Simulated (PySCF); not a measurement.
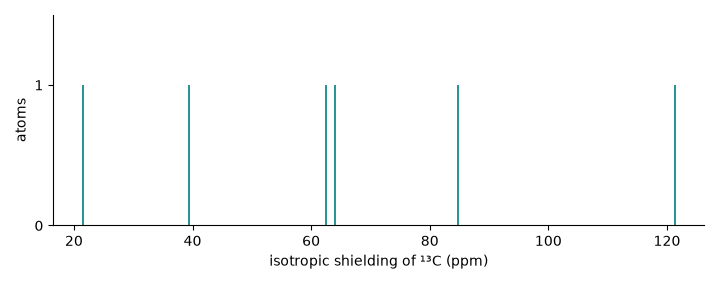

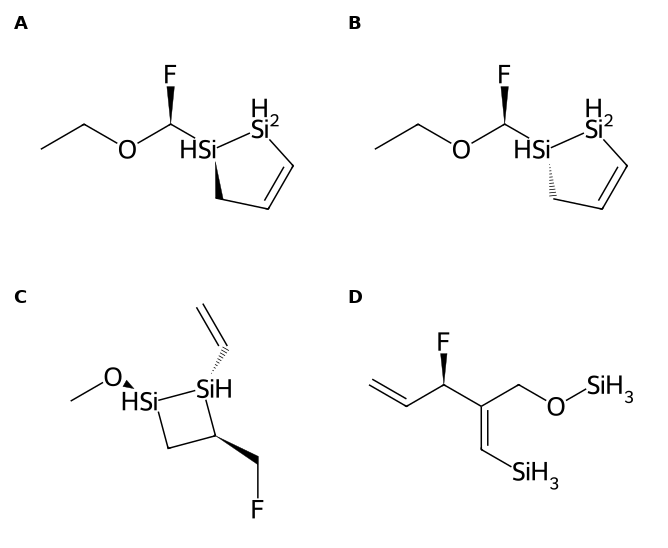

The sticks are computed shieldings of one of the molecules, for one fixed geometry (GFN2-xTB) with near-equal lines merged to their mean. Low shielding means a high chemical shift. Method: GIAO PBE0/pcSseg-1 NMR shielding, non-relativistic, gas phase (PySCF 2.14.0).

Question: Match the spectrum to a structure.

Answer: D, `C=C[C@@H](F)/C(=C/[SiH3])CO[SiH3]`. Its 6 C atoms give lines at 21.5, 39.4, 62.6, 63.9, 84.7, 121.3 ppm.

The geometry is semi-empirical. Around Si such bond lengths and angles can be off by a tenth of an ångström or more and by several degrees, and values that hang on the shape move with them.

Time and hardware: 4 timed runs behind this (PBE0/pcSseg-1 NMR shielding; inputs of 23 atoms) needed 2 to 2.5 min of wall time each, on one thread of Arm Neoverse N1. The hosts were shared with other jobs.
